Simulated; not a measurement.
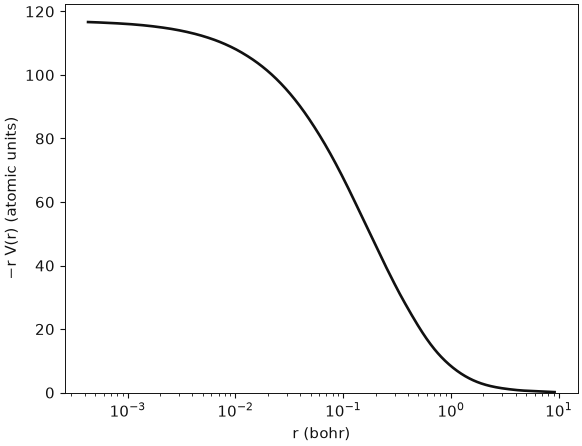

Atomic tennessine (Ts) in the configuration [Rn] 5f14 6d10 7s1.5 7p5.5. Computed with the in-house radial solver: scalar-relativistic Kohn-Sham, PBE, spin-unpolarised, spherical densities, finite nucleus.

The plot shows the screened charge −r V(r) of the Kohn-Sham potential.

Read the plot.

Close to the nucleus it reaches 117, near the nuclear charge 117; inside the finite nucleus, left of the plot, it would fall to zero. It falls through 58.5, midway between the nuclear and the ionic charge, at r = 0.14 bohr, and stands at 0.16 at the end of the plot (r = 9.2 bohr); the net charge is 0. The exact potential would level off one unit above the net charge.

Run time: the run behind this needed 0.18 s of wall time on one thread (processor not recorded).
